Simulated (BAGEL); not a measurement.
# SiH4Se (SMILES [SiH3][SeH]): HF/STO-3G (density fitting with qzvpp-jkfit)

What is the vertical electron affinity of SiH4Se at HF/STO-3G (density fitting with qzvpp-jkfit)? 

Program for the calculation: BAGEL 1.2.2.

2 further runs of the same task are left out: 2 set aside as unsound or not needed.

## 1. The system as given

SiH4Se has 6 atoms, charge 0, and is taken as a singlet. SMILES: `[SiH3][SeH]`. The coordinates come from a PBE0-D4/def2-TZVP relaxation.

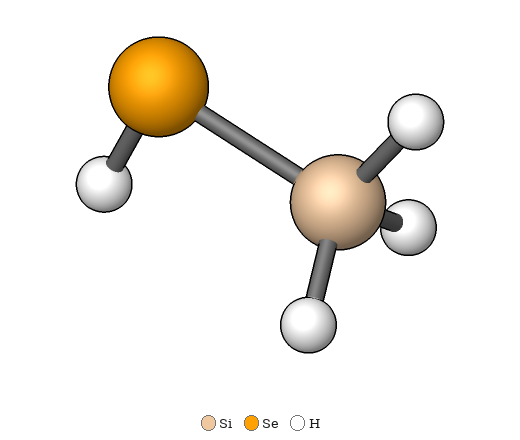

Viewed from a chosen angle; silicon light orange, selenium orange, hydrogen white.

## 2. The energy at HF/STO-3G (density fitting with qzvpp-jkfit)

calc.json

```json
{ "bagel" : [

{
  "title" : "molecule",
  "basis" : "sto-3g",
  "df_basis" : "qzvpp-jkfit",
  "angstrom" : "true",
  "geometry" : [
    { "atom" : "Si", "xyz" : [   -0.244700,   -0.234500,   -0.474600 ] },
    { "atom" : "Se", "xyz" : [    0.898700,   -0.252100,    1.496900 ] },
    { "atom" : "H", "xyz" : [   -1.605500,    0.334200,   -0.308700 ] },
    { "atom" : "H", "xyz" : [   -0.336900,   -1.659600,   -0.873400 ] },
    { "atom" : "H", "xyz" : [    0.479900,    0.537800,   -1.514300 ] },
    { "atom" : "H", "xyz" : [    0.850600,    1.210300,    1.627900 ] }
  ]
},
{
  "title" : "hf"
},
{
  "title" : "print",
  "file" : "orbitals.molden",
  "orbitals" : "true"
}

]}
```

Command:

```console
$ BAGEL_NUM_THREADS=1 BAGEL calc.json > calc.out
```

Standard output:

```text
* using 1 threads per process

  ===============================================================
  ===============================================================

  *** Geometry ***

  { "atom" : "Si", "xyz" : [     -0.462416,     -0.443141,     -0.896864 ] },
  { "atom" : "Se", "xyz" : [      1.698297,     -0.476400,      2.828731 ] },
  { "atom" : "H", "xyz" : [     -3.033955,      0.631546,     -0.583358 ] },
  { "atom" : "H", "xyz" : [     -0.636649,     -3.136189,     -1.650487 ] },
  { "atom" : "H", "xyz" : [      0.906880,      1.016295,     -2.861612 ] },
  { "atom" : "H", "xyz" : [      1.607401,      2.287136,      3.076285 ] },

  Number of auxiliary basis functions:      466

  Since a DF basis is specified, we compute 2- and 3-index integrals:
    o Being stored without compression. Storage requirement is 0.004 GB

  Number of basis functions:       31
  Number of electrons      :       52

    * METHOD: MOLECULE                             0.16

  *** RHF ***

  === Nuclear Repulsion ===
   158.9379787741

      * DIIS with orbital gradients will be used.

  === RHF iteration (sto-3g) ===
      0      -2661.46672826          0.00831923           0.02
      1      -2661.50104426          0.00121374           0.02
      2      -2661.50174274          0.00026640           0.02
      3      -2661.50179070          0.00003261           0.02
      4      -2661.50179151          0.00000524           0.02
      5      -2661.50179153          0.00000048           0.02
      6      -2661.50179153          0.00000006           0.02
      7      -2661.50179153          0.00000001           0.02
      8      -2661.50179153          0.00000000           0.02
    * SCF iteration converged.

    * Permanent dipole moment:
           (    0.366945,    -0.427987,     0.570141) a.u.

    * METHOD: HF                                   0.30

    * METHOD: PRINT                                0.00

  ===============================================================
```

Wall time 0.6 s (1 thread of Arm Neoverse V1, shared host).

## 3. The doublet anion at the same level

job.json

```json
{ "bagel": [

{
  "title": "molecule",
  "basis": "sto-3g",
  "df_basis": "qzvpp-jkfit",
  "angstrom": true,
  "geometry": [
    { "atom": "Si", "xyz": [   -0.244700,   -0.234500,   -0.474600 ] },
    { "atom": "Se", "xyz": [    0.898700,   -0.252100,    1.496900 ] },
    { "atom": "H", "xyz": [   -1.605500,    0.334200,   -0.308700 ] },
    { "atom": "H", "xyz": [   -0.336900,   -1.659600,   -0.873400 ] },
    { "atom": "H", "xyz": [    0.479900,    0.537800,   -1.514300 ] },
    { "atom": "H", "xyz": [    0.850600,    1.210300,    1.627900 ] }
  ]
},
{ "title": "uhf", "charge": -1, "nopen": 1 },
{ "title": "print", "file": "orbitals.molden", "orbitals": true }

]}
```

Command:

```console
$ BAGEL_NUM_THREADS=1 BAGEL job.json > job.out
```

Standard output:

```text
* using 1 threads per process

  ===============================================================
  ===============================================================

  *** Geometry ***

  { "atom" : "Si", "xyz" : [     -0.462416,     -0.443141,     -0.896864 ] },
  { "atom" : "Se", "xyz" : [      1.698297,     -0.476400,      2.828731 ] },
  { "atom" : "H", "xyz" : [     -3.033955,      0.631546,     -0.583358 ] },
  { "atom" : "H", "xyz" : [     -0.636649,     -3.136189,     -1.650487 ] },
  { "atom" : "H", "xyz" : [      0.906880,      1.016295,     -2.861612 ] },
  { "atom" : "H", "xyz" : [      1.607401,      2.287136,      3.076285 ] },

  Number of auxiliary basis functions:      466

  Since a DF basis is specified, we compute 2- and 3-index integrals:
    o Being stored without compression. Storage requirement is 0.004 GB

  Number of basis functions:       31
  Number of electrons      :       52

    * METHOD: MOLECULE                             0.15

  *** Open-shell HF ***

  === Nuclear Repulsion ===
   158.9379787741

      * DIIS with orbital gradients will be used.

  === UHF iteration (sto-3g) ===
      0      -2661.13051842          0.01288619           0.04
      1      -2661.17069317          0.00281974           0.04
      2      -2661.17518144          0.00115229           0.04
      3      -2661.17754143          0.00067928           0.04
      4      -2661.17893280          0.00038821           0.04
      5      -2661.17970645          0.00009759           0.04
      6      -2661.17979232          0.00005419           0.04
      7      -2661.17982207          0.00002480           0.04
      8      -2661.17982654          0.00001344           0.04
      9      -2661.17982723          0.00000303           0.04
     10      -2661.17982733          0.00000087           0.04
     11      -2661.17982735          0.00000050           0.04
     12      -2661.17982735          0.00000026           0.04
     13      -2661.17982735          0.00000009           0.04
     14      -2661.17982735          0.00000006           0.04
     15      -2661.17982735          0.00000003           0.04
     16      -2661.17982735          0.00000001           0.04
     17      -2661.17982735          0.00000000           0.04
    * SCF iteration converged.

    * S^2 (UHF) is 0.7574

    * Permanent dipole moment:
           (   -0.051145,    -0.096216,    -0.099859) a.u.

    * METHOD: UHF                                  0.86

    * METHOD: PRINT                                0.00

  ===============================================================
```

It took 1.1 s on 1 thread of Arm Neoverse V1, shared host.

## 4. What came out

At HF/STO-3G (density fitting with qzvpp-jkfit):

```
                                         quantity           value
                     singlet SiH4Se: total energy  -2661.50179 Eh
                    singlet SiH4Se: dipole moment          2.04 D
                      singlet SiH4Se: HOMO energy        -7.08 eV
                      singlet SiH4Se: LUMO energy         9.24 eV
                    singlet SiH4Se: HOMO–LUMO gap        16.32 eV
                      doublet anion: total energy  -2661.17983 Eh
                              doublet anion: ⟨S²⟩           0.757
vertical electron affinity (to the doublet anion)       -8.761 eV
```

In words: The anion lies 8.76 eV (202 kcal/mol) above the neutral: the electron isn't bound at this level, and such a value depends on the basis. Without diffuse functions anions come out too high. Hartree–Fock misses the correlation that binds many anions. In a minimal basis such a difference can be off by several eV, whatever the method.
